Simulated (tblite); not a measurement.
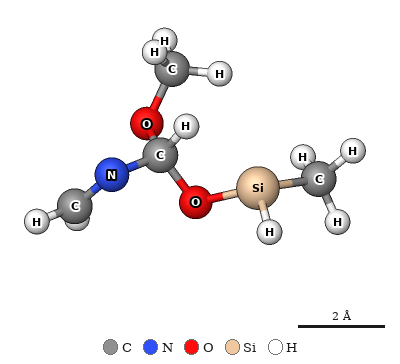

C4H10NO2Si (multiplicity 2), before the relaxation. A ball-and-stick model, seen at a tilt.

Method: GFN2-xTB geometry optimisation, gas phase (tblite 0.8.0).

```xyz
18

C    -2.0204   -2.3434   -0.6640
N    -1.4680   -1.6082    0.2284
C    -0.7319   -0.4626   -0.1896
O    -1.4658    0.4553   -0.9384
C    -1.4346    1.6619   -0.2009
O     0.4330   -0.8976   -0.8313
Si    1.7133   -0.3454    0.1754
C     2.7456    0.9090   -0.7478
H    -1.9901   -2.1433   -1.7096
H    -2.5957   -3.2375   -0.3445
H    -0.3764    0.0791    0.7289
H    -0.3792    2.0041   -0.0829
H    -1.9786    2.4624   -0.7117
H    -1.8442    1.4279    0.7957
H     2.5103   -1.4664    0.6915
H     3.2515    1.6175   -0.0373
H     2.0893    1.5315   -1.3912
H     3.5332    0.3620   -1.3118
```

Q: What does the optimiser find from here?

A: The largest move after the best rigid fit is that of H16, 1.60 Å. By element the largest moves are H 1.60 Å, O 1.33 Å, N 0.81 Å, C 0.51 Å, Si 0.35 Å. Among the contacts that change: O6–Si7 1.720 → 1.645 Å, C8–H16 1.124 → 1.084 Å, C3–O6 1.399 → 1.368 Å, C1–H10 1.110 → 1.081 Å. Bond angles that change, for instance: C3–O6–Si7 104.6° → 126.2°, C3–O4–C5 105.7° → 113.5°, O6–Si7–C8 109.7° → 102.1°. Among other motions, groups turn about O6–Si7 by about 80°, C3–O6 by about 60°, N2–C3 by about 60°. Over 185 geometry steps the energy falls by 107.5 kJ/mol. Cost: 1.1 s on 1 thread of Arm Neoverse V2 (shared host).

Final geometry:

```xyz
18

C    -1.5822   -2.2700   -0.7902
N    -0.7308   -1.6764   -0.0885
C    -0.7728   -0.2650    0.1214
O    -1.7805    0.3565   -0.6087
C    -1.9257    1.7277   -0.3112
O     0.4465    0.2677   -0.1976
Si    1.8988   -0.1887    0.4266
C     3.1186    0.5642   -0.8111
H    -2.4268   -1.7893   -1.2780
H    -1.4611   -3.3371   -0.9136
H    -0.9551   -0.1211    1.2132
H    -1.0223    2.2845   -0.5749
H    -2.7659    2.0772   -0.9071
H    -2.1380    1.8695    0.7556
H     1.9780   -1.6304    0.6260
H     4.1391    0.3654   -0.5029
H     2.9975    1.6396   -0.9004
H     2.9740    0.1318   -1.7998
```

After the run, drawn alike:

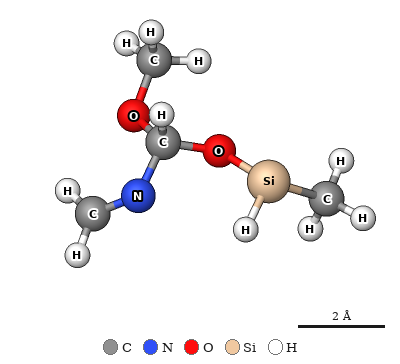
